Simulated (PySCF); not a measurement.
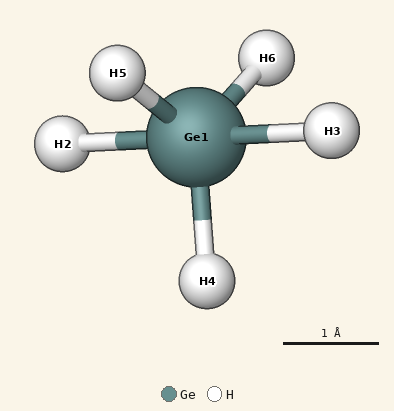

Fig. 1: The structure as given in the input (ball-and-stick view, seen at a tilt; atoms are numbered from 1 in the order of the input). Sticks mark near contacts. Bond lengths as drawn: Ge–H 1.51 to 1.78 Å.

## Single-point calculation, with input and output: GeH₅

- system: GeH₅, multiplicity 2
- method: RPA/STO-6G, UHF (PySCF 2.14.0)

The geometry comes from this level: GFN2-xTB.

**Log**
```
WARN: HOMO -0.279905847275482 >= LUMO -0.279905847275482

converged SCF energy = -2067.03086052444  <S^2> = 0.85424267  2S+1 = 2.101659

WARN: Even tempered Gaussians are generated as DF auxbasis for  Ge H

E(URPA) = -2067.10824518167  E_corr = -0.0774592898982582  E_hf = -2067.03078589177
E(RPA) = -2067.108319814
```

This output came from the following input.

**Input file (calc.py)**
```python
from pyscf import gto
from pyscf.gw.urpa import URPA

mol = gto.M(
    atom='''
Ge     0.000321    -0.001984     0.012453
H     -0.044371    -0.010847     3.342340
H      0.041574     0.017858    -3.354018
H      2.862746     0.020768     0.029612
H     -1.449496     2.464430     0.000094
H     -1.410756    -2.490243    -0.030481
''',
    verbose=3,
    unit='bohr',
    spin=1,
    max_memory=1860,
    basis='sto-6g',
)

calc0 = mol.UHF()
calc0.conv_tol = 1e-10
calc0.kernel()
if not calc0.converged:
    calc0 = calc0.newton().run(calc0.mo_coeff, calc0.mo_occ)

rpa = URPA(calc0, frozen=9)
rpa.kernel()
e_exx = calc0.e_tot
energy = e_exx + rpa.e_corr
print('E(%s) = %.9f' % ('RPA', energy))
```

Command:
```bash
OMP_NUM_THREADS=1 python calc.py
```

**Summary**

| quantity | value |
| --- | --- |
| outcome | converged |
| total energy | −2067.108320 hartree |
| SCF energy | −2067.030861 hartree |
| correlation energy | −0.077459 hartree |
| basis functions | 23 |
| ⟨S²⟩ | 0.854 |
| hardware | 1 thread of Arm Neoverse V1, 24 GiB of memory available, shared host |
| wall time | 1.5 s |
| peak memory | 0.12 GiB |

**Notes**

The record of the run, not the program, notes: spin contamination. ⟨S²⟩ is 0.85 against 0.75 for a pure state: the solution is spin-contaminated.
